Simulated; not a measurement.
# 65SiO₂–29K₂O–6TiO₂ (mol %) glass: pair distribution functions

A 65SiO₂–29K₂O–6TiO₂ (mol %) glass at 2.52 g/cm³. The cell comes from a melt at 4000 K, run with the pair potential of Pedone and co-workers (2006) and cooled to 300 K at 50 K/ps; the structure is a snapshot at 300 K. g(r) compares the number of pairs at each distance with that of a uniform spread of atoms; distances are smeared by 0.07 Å. Other pairs aren't drawn.

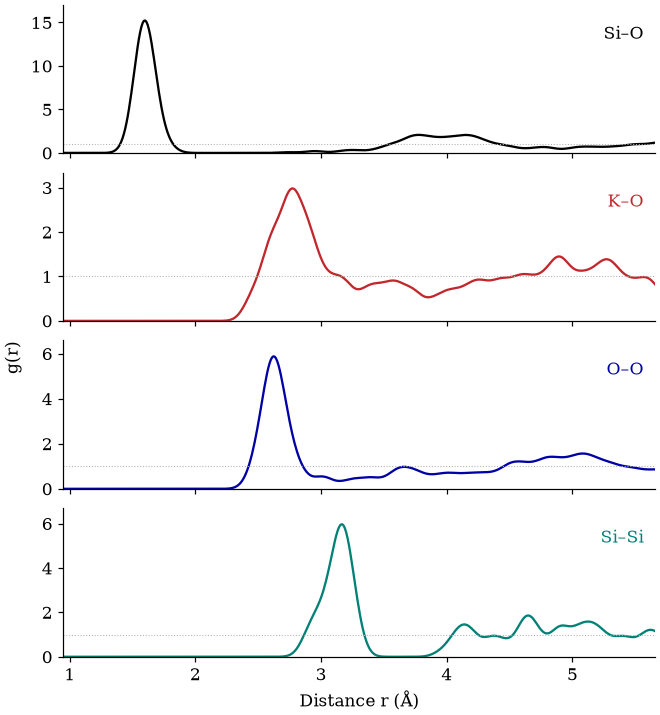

The Si–O bonds average 1.62 Å, with a spread of 0.06 Å, and no Si–O pair lies between 1.81 and 2.73 Å, so neighbours can be counted without a choice of cutoff: every Si atom has four. The first O–O peak is at 2.62 Å, 1.62 times the bond length; in a regular tetrahedron the edge is 1.63 times the distance from the centre to a corner. g(r) of K–O peaks at 2.8 Å. The first shell has no sharp end: counted to 3.9 Å, a K atom has 8.2 O neighbours on average, and 0.1 Å less or more makes that 7.9 or 8.6. Beyond 5.7 Å, half the width of the box, the cell's own copies would show.

Unless a measurement is named, the values are calculated.

Measured cost: 16 s on 4 threads of Arm Neoverse V1, shared host (SCF, PBE, K18Ti2Si20O53, 93 atoms, k-mesh 1×1×1, cutoff 420 eV).
